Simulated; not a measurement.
# 1T-PdSeTe monolayer: dipole of the cell against applied field, fitted and tested on a withheld row

System: 1T-PdSeTe monolayer, 1 Te, 1 Pd and 1 Se in the cell. Cell as run: a = 3.827, b = 3.827, c = 20.725 Å, angles 90.0, 90.0, 120.0°, 3 atoms. From the study “1T-PdSeTe monolayer in a perpendicular field”.

Method: plane-wave DFT, r2SCAN-D4, built-in PAW; response to a field along the normal, atoms held. The program's warnings: xc potential rough in thin density. Semilocal functionals give gaps that are too small, and excitons are not included.

Results; the value marked ? is withheld:

| applied field (V/Å) | dipole of the cell (e·Å) |
| --- | --- |
| -0.2 | -0.1350 |
| -0.1 | -0.0984 |
| 0 | -0.0619 |
| 0.1 | -0.0252 |
| 0.2 | ? |
| 0.35 | 0.0666 |

**Question.** What dipole of the cell should the row at applied field = 0.2 V/Å hold? Fit a suitable law to the other rows.

**Law.** In a weak field the induced dipole is proportional to the field, so the points should lie on a straight line whose intercept is the permanent dipole. In symbols, p = c0 + c1 F, with dipole of the cell in e·Å.

**Fit.** Least squares on 5 rows: the means are 0.03 for F and -0.05078 for the value; the sums about the means are Sxx = 0.178 and Sxy = 0.065247. So c1 = Sxy/Sxx = 0.366556 and c0 = -0.05078 − c1 × 0.03 = -0.061777.

| applied field (V/Å) | computed | fit | computed − fit |
| --- | --- | --- | --- |
| -0.2 | -0.1350 | -0.13509 | 0.00009 |
| -0.1 | -0.0984 | -0.09843 | 0.00003 |
| 0 | -0.0619 | -0.06178 | -0.00012 |
| 0.1 | -0.0252 | -0.02512 | -0.00008 |
| 0.35 | 0.0666 | 0.06652 | 0.00008 |

The slope, 0.367 e Å²/V, is the response of the cell; times 14.40 eV Å it is a polarisability volume α of 5.28 Å³. Over the cell's area of 12.69 Å², 4πα/A = 5.23 Å, which in a slab model is d (1 − 1/ε).

**Prediction.** At applied field = 0.2 V/Å the law predicts 0.01153 e·Å. The computed value is 0.0114 e·Å, 0.00013 below the prediction. The row lies between fitted rows, so this is an interpolation. The miss is 1.6 times the rms residual of the fit, 0.00009.

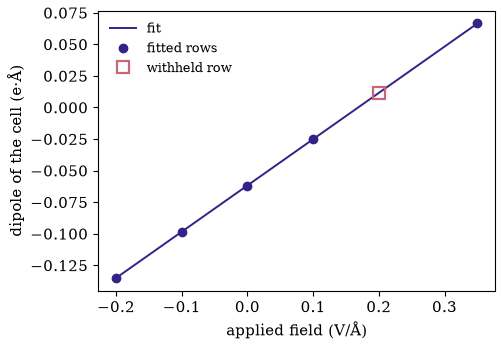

The rows, the fitted law and the withheld row.

Wall times in the study that this comes from, which may hold more runs than are used here (r2SCAN-D4, TePdSe, 3 atoms, k-mesh 12×12×1, cutoff 500 eV), all on 4 threads of Intel Xeon Platinum 8559C (Emerald Rapids), shared host:

| run | runs | wall time |
| --- | --- | --- |
| SCF, bands and DOS | 2 | 16 to 17 s each |
| SCF and bands | 4 | 10 to 11 s each |

[Hosts, paths, dates, database ids (printed as entryN), source tags and the programs' standing remarks are cut or masked in the printed files.]

[Maps of the electrostatic potential energy from the program leave out the sawtooth potential of an applied field or a dipole correction, so their vacuum need not be flat; planar profiles and work functions include it.]
